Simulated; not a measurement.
## Single-point calculation, with input and output: P

P (R-3m, 2 atoms in the cell), computed with DFT, PBE, paw_fr, spin-orbit coupling.

The structure was made by a generator, so it may or may not be a known phase.

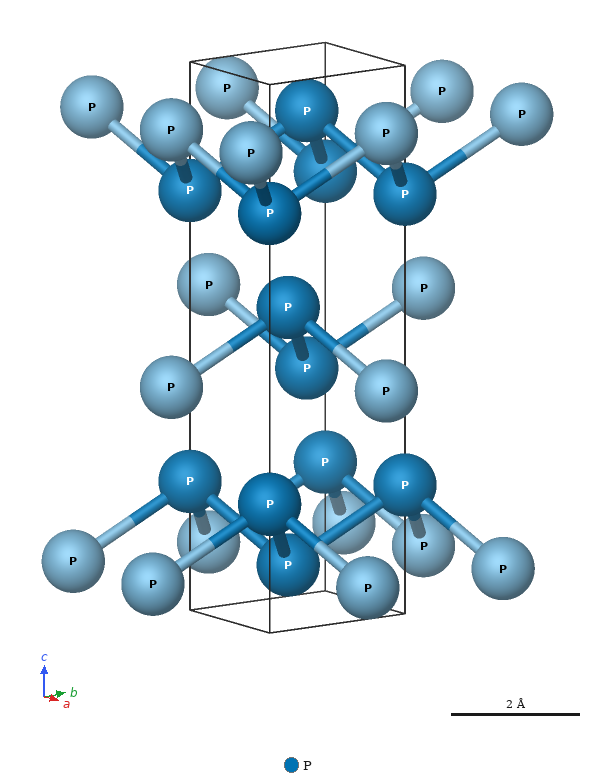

The structure (ball-and-stick view of the cell 3 times as large as that of the calculation, set on its symmetry axes, seen slightly off an axis; neighbours outside the cell are drawn fainter). An atom can appear more than once, as a periodic image. Near neighbours in the periodic cell (some may lie outside the picture): P has 3 P at 2.30 Å.

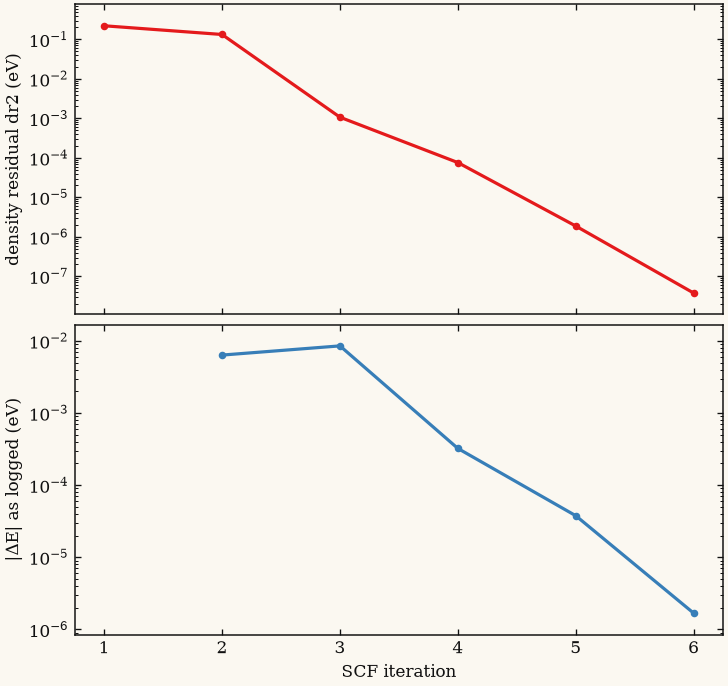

Convergence of the self-consistent field: density residual dr2 and size of the energy change against the SCF iteration. The residual falls at every step.

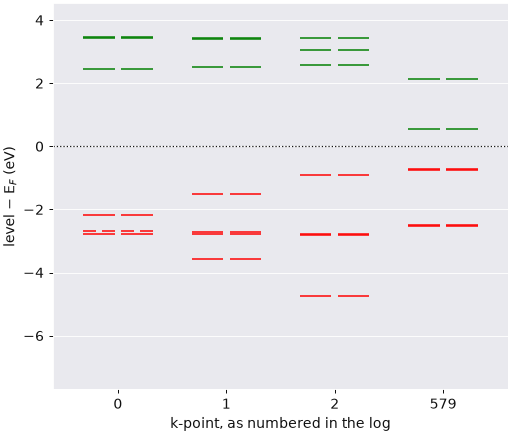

Kohn–Sham levels near the Fermi level (dotted) at the few k-points that the log prints; levels within 0.02 eV of each other stand side by side. The system is metallic on the full mesh.

The input that produced these results follows, with the program's output.

Input
```yaml
crystal:
  lattice:
    - [1.7098505352, 0.9871826668, 2.895150392]
    - [-1.7098505352, 0.9871826668, 2.895150392]
    - [0.0, -1.9743653336, 2.895150392]
  atoms:
    - { symbol: P, position: [0.2347795565, 0.2347795565, 0.2347795565] }
    - { symbol: P, position: [0.7652204435, 0.7652204435, 0.7652204435] }
basis:
  ecutwfc: 420
kpoints:
  mp_grid: { grid: [18, 18, 18] }
hamiltonian:
  xc: pbe
  pseudopotentials: { kind: paw_fr }
scf:
  occupations: { method: gaussian, width: 0.1 }
output:
  forces: true
  eigenvalues: true
  stress: true
magnetization:
  noncollinear: true
  spin_orbit: true
accuracy: medium
```

Run as:
```bash
dft run input.yaml --threads 1 --pin off --max-ram 2560MiB --backend cpu --events-out ev --progress --plain --runs-dir out
```

Log
```
Engine: dft, aarch64-unknown-linux-gnu
Pseudopotentials: kind: paw_fr
Pseudopotential: P, paw_fr, valence charge 5, recommended cutoff 420 eV (normal), P.paw#standard-fr
Functional definition: PBE
  parameter kappa = 0.804
  parameter beta = 0.06672455060314922
  exchange = pbe_x(kappa = kappa, mu = beta*pi^2/3)
  correlation = pbe_c(beta = beta)
non-collinear run that drives no moment, with spin-orbit: no starting moment large enough to seed its density (crystal.atoms[].spin), no starting occupations that ask for one, no magnetisation constraint and no magnetic field, so the semilocal B_xc is pinned to zero
Crystal: 2 atoms, lattice volume = 29.321 Å³
Basis set: ecut = 420 eV, 549 PW (Γ), exchange–correlation on 48×48×48 points (8 copies of the dense FFT grid, shifted against one another)
Bands: 18, of which v1, the nominal top of the filled ones, is band 10 counted from 1 (9 counted from 0)
Symmetry: 12 space group operations + 12 with time reversal
Magnetic group: BNS 166.98 (UNI 1328), of the structure as read, at distance tolerance 3.1e-5 Å
k-points: 580 of 5832
Projection manifold: j_resolved (fully-relativistic pseudo-atomic orbitals)
Non-local potential: P, projectors of the file, l = 0: 2, l = 1: 4, l = 2: 4
PAW form: soft (Blöchl's): semilocal exchange-correlation on the pseudo side does not see the compensation charge
PAW one-centre angular grid: P, 110 points (default); XC on 64 Gauss nodes
Initial density: superposition of atomic densities (chi_scale 0.1, normalization cell)
Initial wavefunctions: pseudopotential atomic-orbital guess
Functional: x = pbe(κ = 0.804, μ = 0.2195149727645171), c = pbe(β = 0.06672455060314922)
SCF iter   1: F=—  HF=-1511.236579 eV  |F-HF|=—  |Δ(HF+E_count)|=         —  Δρ=3.61e-2  dr2=2.21e-1  dr2_m=0.00e0 (ungated)  ethr=3.10e-3  |M|=0.00e0 ∫|m|=0.00e0 μB  |m|>n=0.0e0 m-floor=0.0e0 τ_xc=0.0e0  β_m=0.30  ⟨swp⟩=7.2  Hψ=36969  notcnv=0  defer=90
preconditioner: auto → none  [metal: Δε(μ)=0.009 eV  Ē_g=11.371 eV  σ=0.100 eV  W_gap=0.05  n_scr=8 (ndim 8)  ℏωp=21.7 eV  f_vac=0.000  D(μ)=0.43/eV (n_scr^D=0)  sad-step TF]
SCF iter   2: F=—  HF=-1511.230219 eV  |F-HF|=—  |Δ(HF+E_count)|=   6.36e-3  Δρ=2.77e-2  dr2=1.33e-1  dr2_m=0.00e0 (ungated)  ethr=2.21e-3  |M|=0.00e0 ∫|m|=0.00e0 μB  |m|>n=0.0e0 m-floor=0.0e0 τ_xc=0.0e0  β_m=0.65  ⟨swp⟩=1.0  Hψ=7545  notcnv=0  defer=120
SCF iter   3: F=—  HF=-1511.221693 eV  |F-HF|=—  |Δ(HF+E_count)|=   8.53e-3  Δρ=1.82e-3  dr2=1.07e-3  dr2_m=0.00e0 (ungated)  ethr=1.33e-3  |M|=0.00e0 ∫|m|=0.00e0 μB  |m|>n=0.0e0 m-floor=0.0e0 τ_xc=0.0e0  β_m=0.76  ⟨swp⟩=1.1  Hψ=4447  notcnv=0  defer=174
SCF iter   4: F=—  HF=-1511.222016 eV  |F-HF|=—  |Δ(HF+E_count)|=   3.23e-4  Δρ=5.84e-4  dr2=7.60e-5  dr2_m=0.00e0 (ungated)  ethr=1.07e-5  |M|=0.00e0 ∫|m|=0.00e0 μB  |m|>n=0.0e0 m-floor=0.0e0 τ_xc=0.0e0  β_m=0.77  ⟨swp⟩=2.3  Hψ=7109  notcnv=0  defer=214
SCF iter   5: F=—  HF=-1511.222054 eV  |F-HF|=—  |Δ(HF+E_count)|=   3.77e-5  Δρ=1.09e-4  dr2=1.88e-6  dr2_m=0.00e0 (ungated)  ethr=7.60e-7  |M|=0.00e0 ∫|m|=0.00e0 μB  |m|>n=0.0e0 m-floor=0.0e0 τ_xc=0.0e0  β_m=0.87  ⟨swp⟩=2.6  Hψ=7221  notcnv=0  defer=218
SCF iter   6: F=-1511.222055 eV  HF=-1511.222055 eV  |F-HF|=1.06e-8  |Δ(HF+E_count)|=   1.68e-6  Δρ=1.05e-5  dr2=3.78e-8  dr2_m=0.00e0 (ungated)  ethr=1.00e-9  |M|=0.00e0 ∫|m|=0.00e0 μB  |m|>n=0.0e0 m-floor=0.0e0 τ_xc=0.0e0  ⟨swp⟩=8.7  Hψ=31818  notcnv=0
SCF 1 converged in 6 iterations: F = -1511.222055 eV  dr2 = 3.78e-8
  greatest PAW one-centre occupation: 0.805 electrons in one spin orbital (limit 2), on the P atom at site 1 (counted from 0), in its partial waves of l = 0
SCF converged after 6 iterations
Magnetization: |M| = 0.0000 μB,  M = (+0.0000, +0.0000, +0.0000) μB
Absolute magnetization: 0.0000 μB (∫|m|)
  site 0: m = (+0.0000, +0.0000, +0.0000) μB, |m| = 0.0000 μB  (R = 0.95 Å)
  site 1: m = (+0.0000, +0.0000, +0.0000) μB, |m| = 0.0000 μB  (R = 0.95 Å)
Free energy (F): -1511.222055 eV
Harris-Foulkes:  -1511.222055 eV  (|F-HF|=1.06e-8)
Internal energy: -1511.219862 eV  (E = F + TS)
E sigma→0 (E₀):  -1511.220958 eV
Entropy (-TS):   -0.002194 eV (-1.097 meV/atom)
Fermi energy:    11.367264 eV
--- Per-component energies (eV) ---
  E_band       = 41.395149
  E_kinetic    = 143.890073
  E_local      = -56.499472  (includes V_loc(G=0)·N_el)
  E_nonlocal   = 67.135492
  E_hartree    = 12.824974
  E_xc         = -124.574280
  E_vxc        = -123.820305  (∫ρ·V_xc dr)
  E_paw        = -1138.547422  (= ΣΔE_a)
  E_vpaw       = -14.959568  (= ΣTr[D̂ρ^β])
  E_aug_tail   = 0.000007  (compensation charges beyond the density's cutoff)
  E_ewald      = -415.449234
  E_smearing   = -0.002194  (= −TS)
  E_closure    = -0.000000  (closes the sum)
  Σ components = -1511.222055   (vs F -1511.222055, Δ=0.00e0)
--- Forces (eV/Å), atoms counted from 1 ---
  atom   1  P      0.00000000    -0.00000000    -0.00228507
  atom   2  P      0.00000000     0.00000000     0.00228507
  max |Σ_I F_I| component: 1.50e-17 eV/Å
--- Stress (GPa, compression-positive) ---
        5.847610       0.000000       0.000000
        0.000000       5.847610       0.000000
       -0.000000       0.000000       5.697783
  P = ⅓ Tr σ = 5.7977 GPa (57.977 kbar)
--- Band table (eV; the first three rows and the last of 580) ---
  k-point 0: bands = ["-5.6165", "-5.6165", "8.6031", "8.6031", "8.6718", "8.6718", "8.6860", "8.6860", "9.1924", "9.1924", "13.8052", "13.8052", "14.7921", "14.7921", "14.8212", "14.8212", "16.7862", "16.7862"]
  k-point 1: bands = ["-5.5635", "-5.5635", "7.8106", "7.8106", "8.6051", "8.6051", "8.6542", "8.6542", "9.8475", "9.8475", "13.8808", "13.8808", "14.7568", "14.7568", "14.8163", "14.8163", "16.3892", "16.3892"]
  k-point 2: bands = ["-5.4047", "-5.4047", "6.6358", "6.6358", "8.5489", "8.5489", "8.5956", "8.5956", "10.4626", "10.4626", "13.9404", "13.9404", "14.4132", "14.4132", "14.8058", "14.8058", "15.9480", "15.9480"]
  k-point 579: bands = ["-2.6459", "-2.6459", "-0.3251", "-0.3251", "8.8330", "8.8330", "8.8761", "8.8761", "10.6252", "10.6252", "10.6631", "10.6631", "11.9125", "11.9125", "13.5096", "13.5096", "21.5518", "21.5518"]
```

Summary

```json
{"quantity": "outcome", "value": "converged"}
{"quantity": "space group (tolerance 0.01 Å)", "value": "R-3m (166)"}
{"quantity": "electrons treated", "value": "10"}
{"quantity": "free energy", "value": "−1511.2221 eV"}
{"quantity": "Fermi energy", "value": "11.367 eV"}
{"quantity": "gap on the k-point mesh", "value": "none (metallic)"}
{"quantity": "net moment of the cell", "value": "0.00 μB"}
{"quantity": "integrated absolute moment", "value": "0.00 μB"}
{"quantity": "pressure", "value": "5.80 GPa"}
{"quantity": "largest force (length of the vector)", "value": "0.002 eV/Å"}
{"quantity": "hardware", "value": "1 thread of Arm Neoverse N1, 54 GiB of memory available, shared host"}
{"quantity": "wall time", "value": "62 s"}
{"quantity": "peak memory", "value": "0.73 GiB"}
```

Notes

Settings chosen away from the usual ones: hamiltonian.pseudopotentials set to {"kind": "paw_fr"}; magnetization set to {"noncollinear": true, "spin_orbit": true}; accuracy set to medium. The cell is under a pressure of 5.8 GPa at this level, so it is not at its equilibrium volume.
